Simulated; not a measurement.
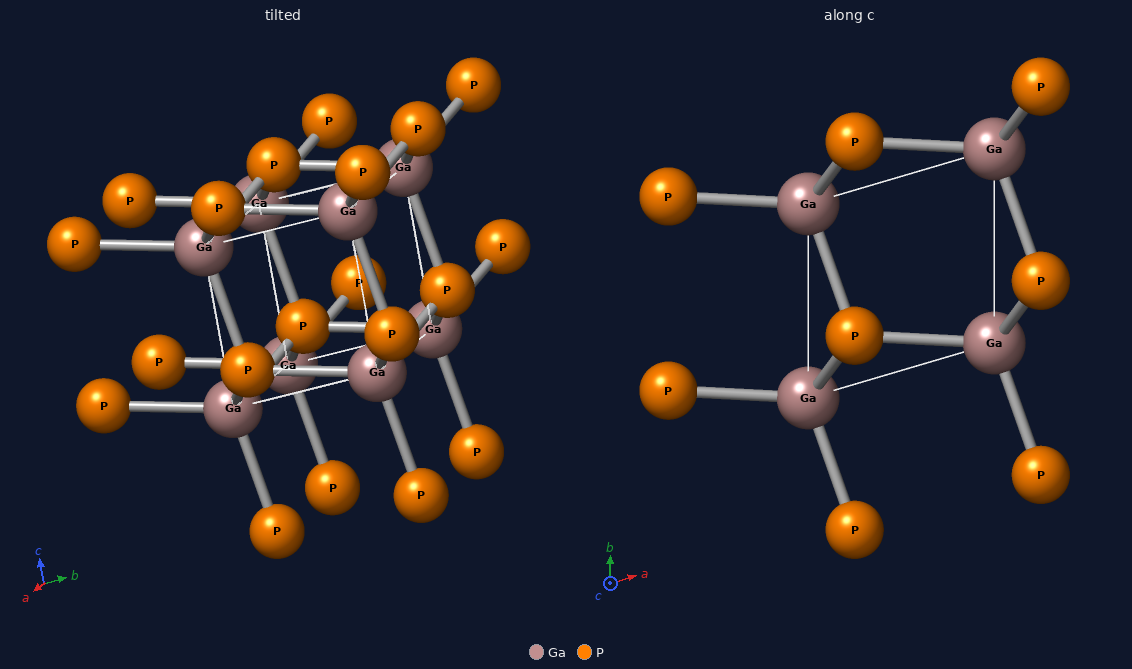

Figure: ball-and-stick view slightly off an axis and along the c axis. One simulation cell is framed, with atoms on its boundary repeated. Some atoms of the next cells are drawn as well.

Here is the input:
```yaml
crystal:
  lattice:
    - [0.0, 2.807161266, 2.6550591104]
    - [2.807161266, 0.0, 2.6550591104]
    - [2.807161266, 2.807161266, 0.0]
  atoms:
    - { symbol: Ga, position: [0.0, 0.0, 0.0] }
    - { symbol: P, position: [0.25, 0.25, 0.25] }
kpoints:
  mp_grid: { grid: [6, 6, 6] }
hamiltonian:
  xc: r2scan
scf:
  occupations: { method: fixed }
dielectric: {}
```
Run as:
```sh
dft run input.yaml --threads 2 --pin off --max-ram 20275MiB --backend cpu --events-out ev --progress --plain --runs-dir out
```

Level of theory and settings: unnamed code, DFT, r2SCAN, plane waves, PAW, an energy cutoff of 500 eV, 6×6×6 k-points, no spin polarisation.

Does it come out as a metal, or with a gap?

Answer. A semiconductor at this level, with a gap of 1.51 eV, indirect; the smallest direct gap is 1.85 eV.

How large is ε∞?

Answer. ε∞ averages 9.6.

The cell started as a structure type filled with these elements by a generator (whether the compound takes this form wasn't checked). The cell was then strained or its atoms displaced on purpose. The program was used for an electronic-structure calculation on it.

Run time: the run behind this (2 atoms in its input) took 55 s of wall time on 2 threads of AMD EPYC 7R13 (Zen 3), with a peak memory of 1 GiB. The host was shared, and the program was a development build.
